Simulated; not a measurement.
## Single-point calculation, with input and output: Hg

System: Hg (2 atoms in the cell).
Method: DFT, LDA, all-electron LAPW, no spin polarisation.

Some settings of this run were made unusual or wrong on purpose. Figures and captions count atoms from 1; the log counts them from 0 in places.

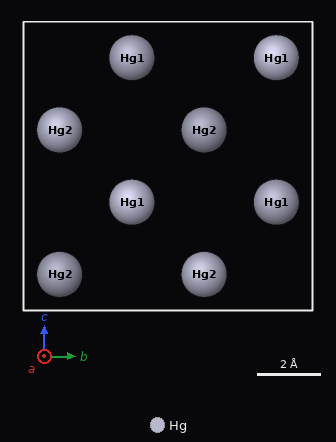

The input geometry (spheres-only view of the cell 4 times as large as that of the calculation, set on its symmetry axes, along the a axis; atoms are numbered from 1 in the order of the input). An atom can appear more than once, as a periodic image.

## Input
```yaml
crystal:
  lattice:
    - [0.0, 4.59352855, 4.59352855]
    - [4.59352855, 0.0, 4.59352855]
    - [4.59352855, 4.59352855, 0.0]
  atoms:
    - { symbol: Hg, position: [-0.125, -0.125, -0.125] }
    - { symbol: Hg, position: [0.125, 0.125, 0.125] }
kpoints:
  mp_grid: { grid: [12, 12, 12] }
  band_path:
    path:
      - [0.0, 0.0, 0.0]
      - [0.5, 0.0, 0.5]
      - [0.625, 0.25, 0.625]
      - [0.375, 0.375, 0.75]
      - [0.0, 0.0, 0.0]
      - [0.5, 0.5, 0.5]
      - [0.5, 0.25, 0.75]
      - [0.5, 0.0, 0.5]
    npoints: 8
scf:
  occupations: { method: fermi_dirac, width: 0.1 }
  max_iter: 80
hamiltonian:
  xc: lda
  pseudopotentials: { kind: all_electron, lapw: { basis_error: 0.001 } }
output:
  forces: true
  stress: true
  eigenvalues: true
  populations: true
```

Run on 1 thread of Arm Neoverse V1, 112 GiB of memory available, shared host.

Run as:
```bash
dft run input.yaml --threads 1 --pin off --max-ram 2048MiB --backend cpu --events-out ev --progress --plain --runs-dir out
```

## Output
```
Hg: projections on atomic orbitals take those of the free atom 1s2 2s2 2p6 3s2 3p6 3d10 4s2 4p6 4d10 4f14 5s2 5p6 5d10 6s2, of charge +0.00 (hamiltonian.pseudopotentials.projection_atoms)
LAPW: plane waves up to 5.483 Å⁻¹, error target 1.0e-3 eV per atom; small_component_spin mean_spin; Hg in spheres of 1.989 Å, 34 of its electrons in bands, Dirac shells [] (how accurate: hamiltonian.pseudopotentials.lapw.basis_error, Limitations)
Engine: dft, aarch64-unknown-linux-gnu
Pseudopotentials: kind: all_electron
Pseudopotential: Hg, LAPW, valence charge 34, lapw/all_electron/scalar/gaussian/Hg, Koelling and Harmon's equation, gaussian nucleus
Functional definition: SPW92
  exchange = slater_x
  correlation = pw_c
Crystal: 2 atoms, lattice volume = 193.852 Å³
Basis set: ecut = 114.5514045980378 eV, 537 PW (Γ), exchange–correlation at level 2
Bands: 41, of which v1, the nominal top of the filled ones, is band 34 counted from 1 (33 counted from 0)
Symmetry: 48 space group operations
Space group: Fd-3m (ITA 227), of the structure as read, at distance tolerance 5.8e-5 Å
k-points: 72 of 1728
Non-local potential: Hg, projectors of the file, none
Initial density: superposition of atomic densities (chi_scale 0.1, normalization cell)
Initial wavefunctions: plane waves of lowest kinetic energy (no species holds an atomic orbital)
Functional: x = slater, c = lda
iter 1 solved again at ethr=1.66e-6 eV; its pass at ethr=1.00e-1 eV (dr2=1.13e-3 eV) is discarded
SCF iter   1: F=—  HF=-1067076.422497 eV  |F-HF|=—  |Δ(HF+E_count)|=         —  Δρ=6.80e-4  dr2=1.13e-3  ethr=1.66e-6  ⟨swp⟩=3.9  Hψ=19816  notcnv=0
preconditioner: auto → Resta (q_TF=auto, 2.291 Å⁻¹)  ε∞=2.9  [insulator: Δε(μ)=3.035 eV  Ē_g=9.365 eV  σ=0.100 eV  W_gap=1.00  n_scr=50 (ndim 8)  ℏωp=13.1 eV  f_vac=0.640  D(μ)=0.00/eV (n_scr^D=0)  ε∞_Penn≈2.9  vacuum switching on, ρ_ref=6.4e-3 e/Å³]
SCF iter   2: F=—  HF=-1067076.420689 eV  |F-HF|=—  |Δ(HF+E_count)|=   1.81e-3  Δρ=3.85e-4  dr2=3.89e-4  ethr=1.66e-6  ⟨swp⟩=2.1  Hψ=8940  notcnv=0
SCF iter   3: F=—  HF=-1067076.420641 eV  |F-HF|=—  |Δ(HF+E_count)|=   4.80e-5  Δρ=2.52e-4  dr2=1.71e-4  ethr=5.73e-7  ⟨swp⟩=2.0  Hψ=8928  notcnv=0
SCF iter   4: F=—  HF=-1067076.420703 eV  |F-HF|=—  |Δ(HF+E_count)|=   6.23e-5  Δρ=9.12e-5  dr2=2.47e-5  ethr=2.52e-7  ⟨swp⟩=2.0  Hψ=8928  notcnv=0
SCF iter   5: F=—  HF=-1067076.420720 eV  |F-HF|=—  |Δ(HF+E_count)|=   1.67e-5  Δρ=2.84e-5  dr2=2.53e-6  ethr=3.64e-8  ⟨swp⟩=2.0  Hψ=8928  notcnv=0
iter 6 solved again at ethr=2.88e-11 eV; its pass at ethr=3.72e-9 eV (dr2=1.96e-8 eV) is discarded
SCF iter   6: F=-1067076.420722 eV  HF=-1067076.420722 eV  |F-HF|=6.05e-9  |Δ(HF+E_count)|=   1.71e-6  Δρ=2.90e-6  dr2=1.96e-8  ethr=2.88e-11  ⟨swp⟩=2.0  Hψ=15006  notcnv=0
SCF 1 converged in 6 iterations: F = -1067076.420722 eV  dr2 = 1.96e-8
```

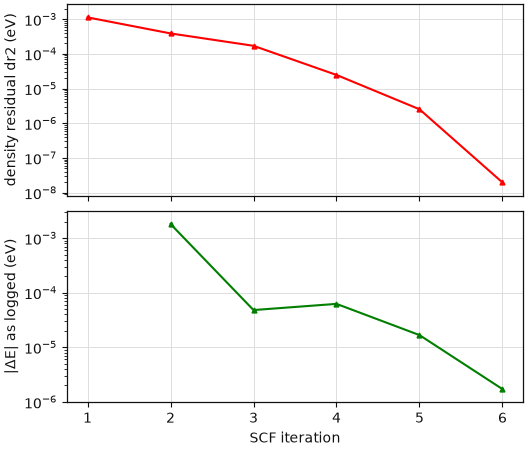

Convergence of the self-consistent field: density residual dr2 and size of the energy change against the SCF iteration. The residual falls at every step.

```
NSCF: frozen V_eff on 57 k-points
SCF converged after 6 iterations
Free energy (F): -1067076.420722 eV
Harris-Foulkes:  -1067076.420722 eV  (|F-HF|=6.05e-9)
Internal energy: -1067076.420721 eV  (E = F + TS)
E sigma→0 (E₀):  -1067076.420721 eV
Entropy (-TS):   -0.000000 eV (-0.000 meV/atom)
Fermi energy:    0.850491 eV
--- Per-component energies (eV) ---
  E_band       = -3849.555679
  E_kinetic    = 1220453.348558
  E_xc         = -19679.680055
  E_electrostatic = -2267850.089225  (all electrons and nuclei)
  E_smearing   = -0.000000  (= −TS)
  E_closure    = 0.000000  (closes the sum)
  E_atoms      = -1067076.071118  (free atoms, spherical and without spin; not in F)
  Σ components = -1067076.420722   (vs F -1067076.420722, Δ=0.00e0)
  Basis errors (estimates in eV, not in F): energy 3.8e-4 per atom: plane waves 3.7e-4 (2.2e-4 summed), levels above the bands 9.9e-30, relativity 7.0e-9, radial functions 7.6e-6, core shells 7.2e-11; eigenvalues (radial functions only) 2.1e-5; not estimated: angular momenta, meshes, grids; target (lapw.basis_error) 1.0e-3; muffin-tin radii Hg 1.989 Å
--- Forces (eV/Å), atoms counted from 1 ---
  atom   1  Hg     0.00000000     0.00000000     0.00000000
  atom   2  Hg     0.00000000     0.00000000     0.00000000
  max |Σ_I F_I| component: 5.78e-18 eV/Å
--- Stress (GPa, compression-positive) ---
       -0.571399       0.000000       0.000000
        0.000000      -0.571399      -0.000000
        0.000000      -0.000000      -0.571399
  P = ⅓ Tr σ = -0.5714 GPa (-5.714 kbar)
--- Band table (eV; the first three rows and the last of 72) ---
  k-point 0: bands = ["-113.1679", "-113.1679", "-91.2093", "-91.2093", "-91.2092", "-91.2092", "-91.2092", "-91.2092", "-91.2092", "-91.2092", "-91.2092", "-91.2092", "-91.2092", "-91.2092", "-91.2092", "-91.2092", "-61.4854", "-61.4854", "-61.4854", "-61.4850", "-61.4850", "-61.4850", "-4.9533", "-4.9533", "-4.9533", "-4.9366", "-4.9366", "-4.8003", "-4.8003", "-4.8003", "-4.7945", "-4.7945", "-3.0393", "-0.5591", "4.0743", "4.0743", "4.0743", "5.1526", "5.1526", "5.1526", "5.7423"]
  k-point 1: bands = ["-113.1679", "-113.1679", "-91.2093", "-91.2093", "-91.2092", "-91.2092", "-91.2092", "-91.2092", "-91.2092", "-91.2092", "-91.2092", "-91.2092", "-91.2092", "-91.2092", "-91.2092", "-91.2092", "-61.4854", "-61.4854", "-61.4854", "-61.4850", "-61.4850", "-61.4850", "-4.9565", "-4.9565", "-4.9530", "-4.9325", "-4.9325", "-4.8057", "-4.8057", "-4.8019", "-4.7896", "-4.7896", "-3.0140", "-0.6057", "3.9603", "4.0149", "4.0149", "5.0894", "5.2282", "5.2282", "6.0726"]
  k-point 2: bands = ["-113.1679", "-113.1679", "-91.2093", "-91.2093", "-91.2092", "-91.2092", "-91.2092", "-91.2092", "-91.2092", "-91.2092", "-91.2092", "-91.2092", "-91.2092", "-91.2092", "-91.2092", "-91.2092", "-61.4854", "-61.4854", "-61.4854", "-61.4850", "-61.4850", "-61.4850", "-4.9615", "-4.9615", "-4.9524", "-4.9250", "-4.9250", "-4.8129", "-4.8129", "-4.8063", "-4.7837", "-4.7837", "-2.9406", "-0.7361", "3.6788", "3.8831", "3.8831", "5.2053", "5.3974", "5.3974", "6.6451"]
  k-point 71: bands = ["-113.1679", "-113.1679", "-91.2093", "-91.2093", "-91.2092", "-91.2092", "-91.2092", "-91.2092", "-91.2092", "-91.2092", "-91.2092", "-91.2092", "-91.2092", "-91.2092", "-91.2092", "-91.2092", "-61.4854", "-61.4854", "-61.4852", "-61.4852", "-61.4849", "-61.4849", "-4.9835", "-4.9835", "-4.9046", "-4.9046", "-4.8687", "-4.8687", "-4.8511", "-4.8511", "-4.7570", "-4.7570", "-1.9716", "-1.9716", "2.7079", "2.7079", "4.8640", "4.8640", "6.2197", "6.2197", "8.2609"]
--- Löwdin populations: 2 sites ---
  site symbol       q [e]
     0     Hg     79.9864
     1     Hg     79.9864
  spilling = 0.000170 (of n_electrons = 160.000000)
```

## File populations.tsv
```
# site	symbol	l	j	q
# orbitals = lowdin
# n_electrons = 160.000000
# spilling = 0.000170
# projection_atom_Hg: 1s2 2s2 2p6 3s2 3p6 3d10 4s2 4p6 4d10 4f14 5s2 5p6 5d10 6s2
0	Hg	0_1S	-	2.000000
0	Hg	0_2S	-	1.999999
0	Hg	0_3S	-	1.999998
0	Hg	0_4S	-	1.999998
0	Hg	0_5S	-	1.999994
0	Hg	0_6S	-	1.987572
0	Hg	1_2P	-	6.000000
0	Hg	1_3P	-	5.999997
0	Hg	1_4P	-	5.999993
0	Hg	1_5P	-	5.999984
0	Hg	2_3D	-	9.999998
0	Hg	2_4D	-	9.999986
0	Hg	2_5D	-	9.998879
0	Hg	3_4F	-	13.999987
1	Hg	0_1S	-	2.000000
1	Hg	0_2S	-	1.999999
1	Hg	0_3S	-	1.999998
1	Hg	0_4S	-	1.999998
1	Hg	0_5S	-	1.999994
1	Hg	0_6S	-	1.987572
1	Hg	1_2P	-	6.000000
1	Hg	1_3P	-	5.999997
1	Hg	1_4P	-	5.999993
1	Hg	1_5P	-	5.999984
1	Hg	2_3D	-	9.999998
1	Hg	2_4D	-	9.999986
1	Hg	2_5D	-	9.998879
1	Hg	3_4F	-	13.999987
```

## What the run reported

| quantity | value |
| --- | --- |
| outcome | converged |
| space group (tolerance 0.01 Å) | Fd-3m (227) |
| electrons in bands (core shells apart) | 68 |
| free energy | −1067076.4207 eV |
| Fermi energy | 0.850 eV |
| pressure | −0.57 GPa |
| largest force (length of the vector) | under 0.001 eV/Å |
| wall time | 41 s |
| peak memory | 0.4 GiB |

## Diagnosis

The input was spoiled on purpose: a lattice typed in bohr (`crystal.lattice`). Numbers in bohr are read as ångström, so the cell is 1.89 times too large and the atoms hardly bond. The run converged all the same; its numbers are those of the faulty input and shouldn't be used.
